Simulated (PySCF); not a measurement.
**NMR shielding calculation, with input and output: C₄H₃FN₂**

- system: C₄H₃FN₂ (2-fluoropyrimidine)
- method: GIAO KT2/pcSseg-1 NMR shielding, non-relativistic, gas phase (PySCF 2.14.0)

The geometry comes from this level: GFN2-xTB, MD frame at 4350 fs, 200 K. Figures and captions count atoms from 1; the log counts them from 0 in places.

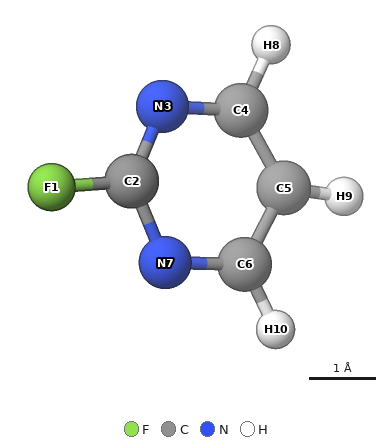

Fig. 1: The structure as given in the input (ball-and-stick view, seen at a tilt; atoms are numbered from 1 in the order of the input). Bond lengths as drawn: C–C 1.37 to 1.38 Å, C–F 1.36 Å, C–H 1.08 to 1.15 Å and C–N 1.28 to 1.35 Å.

Input:
```
{"job": {"kind": "nmr", "xc": "KT2", "basis": "pcSseg-1", "pop": false}, "charge": 0, "multiplicity": 1}
F      1.178104     3.528227    -2.586568
C      1.007739     2.381480    -1.883497
N      0.854889     1.259423    -2.485668
C      0.631169     0.205898    -1.667407
C      0.562513     0.330567    -0.309645
C      0.732009     1.583391     0.232538
N      0.913204     2.653498    -0.560625
H      0.496343    -0.818346    -2.168119
H      0.321964    -0.445332     0.395038
H      0.659805     1.748409     1.329572
```

The first line tells a small driver script what to run in PySCF; the rest is the geometry in Å.

Command:
```bash
OMP_NUM_THREADS=1 python <driver script> task.json out
```

Output:
```
coarse grid: 9416 points
cycle   1  E = -369.2343424759  dE =  1.189e+00  |g| = 7.262e-01  |ddm| = 3.071e+00
cycle   2  E = -369.0094984425  dE =  2.248e-01  |g| = 1.346e+00  |ddm| = 1.369e+00
cycle   3  E = -369.3294598602  dE = -3.200e-01  |g| = 1.222e-01  |ddm| = 8.672e-01
cycle   4  E = -369.3313235818  dE = -1.864e-03  |g| = 8.835e-02  |ddm| = 1.823e-01
cycle   5  E = -369.3329282439  dE = -1.605e-03  |g| = 2.811e-02  |ddm| = 8.427e-02
cycle   6  E = -369.3331094253  dE = -1.812e-04  |g| = 1.033e-02  |ddm| = 3.186e-02
cycle   7  E = -369.3331336912  dE = -2.427e-05  |g| = 3.769e-03  |ddm| = 1.053e-02
cycle   8  E = -369.3331364671  dE = -2.776e-06  |g| = 6.644e-04  |ddm| = 2.961e-03
final grid: 94536 points
cycle   9  E = -369.3558987780  dE = -2.235e-04  |g| = 2.852e-02  |ddm| = 6.028e-02
cycle  10  E = -369.3555018151  dE =  3.970e-04  |g| = 5.668e-02  |ddm| = 5.427e-02
cycle  11  E = -369.3560339179  dE = -5.321e-04  |g| = 3.985e-03  |ddm| = 3.714e-02
cycle  12  E = -369.3560368678  dE = -2.950e-06  |g| = 1.698e-03  |ddm| = 3.788e-03
cycle  13  E = -369.3560374461  dE = -5.784e-07  |g| = 5.257e-04  |ddm| = 1.764e-03
cycle  14  E = -369.3560375151  dE = -6.896e-08  |g| = 1.550e-04  |ddm| = 6.082e-04
cycle  15  E = -369.3560375207  dE = -5.621e-09  |g| = 5.933e-05  |ddm| = 1.833e-04
cycle  16  E = -369.3560375215  dE = -8.167e-10  |g| = 1.321e-05  |ddm| = 5.054e-05
```

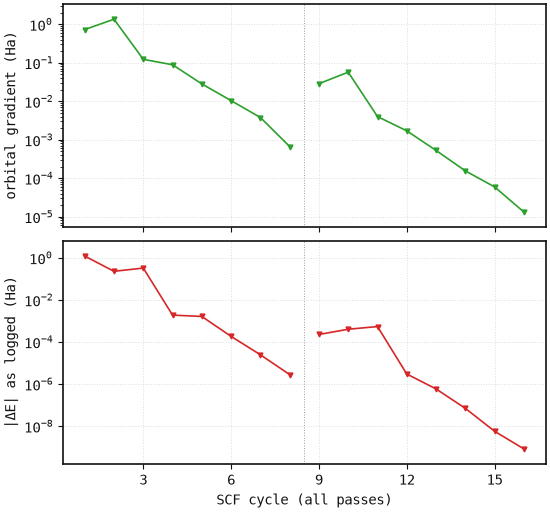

Fig. 2: Convergence of the self-consistent field: orbital gradient and size of the energy change against the SCF cycle. The dotted line marks the change from a coarse to the final integration grid. The first 8 cycles use a coarse grid, the final grid takes over at cycle 9, and the field converges after 16 cycles in all.

```
converged SCF energy = -369.3560375215

GIAO shielding tensors (ppm)
atom      isotropic    diamagn.    paramagn.     s11        s22        s33       span
  0 F      185.694     467.289    -281.595     78.380    187.250    291.452    213.072
  1 C       16.903     258.085    -241.182    -59.226     51.053     58.884    118.110
  2 N       -0.923     332.079    -333.002   -195.330    -58.716    251.277    446.606
  3 C       31.671     254.107    -222.436    -55.414     16.415    134.011    189.425
  4 C       72.042     260.198    -188.156    -32.262     73.834    174.553    206.816
  5 C       23.000     254.316    -231.316    -83.615     19.956    132.658    216.273
  6 N      -45.644     331.748    -377.392   -270.816    -98.517    232.402    503.218
  7 H       22.325      28.857      -6.532     18.067     23.811     25.097      7.030
  8 H       24.960      35.275     -10.315     23.245     24.408     27.228      3.984
  9 H       22.365      30.148      -7.783     18.990     22.566     25.537      6.547
```

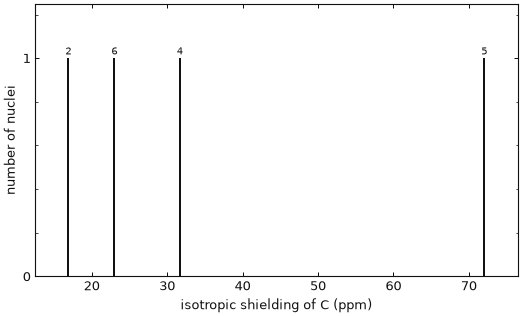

Fig. 3: Isotropic shieldings of the carbon nuclei in this fixed geometry, labelled by atom number; shielding grows to the right, so chemical shift grows to the left. The least shielded is C2 (16.9 ppm), the most shielded C5 (72.0 ppm).

Results in brief:

| quantity | value |
| --- | --- |
| outcome | converged |
| total energy | −369.356038 hartree |
| HOMO | −6.56 eV |
| LUMO | −2.72 eV |
| dipole moment | 3.95 D |
| isotropic shielding, F | 185.7 ppm |
| isotropic shielding, C | 16.9 to 72.0 ppm |
| isotropic shielding, N | −45.6 to −0.9 ppm |
| isotropic shielding, H | 22.3 to 25.0 ppm |
| hardware | 1 CPU thread, shared host |
| wall time | 15 s |
| peak memory | 0.61 GiB |

Hardware used: one thread of Arm Neoverse V1. The machine was shared with other jobs.
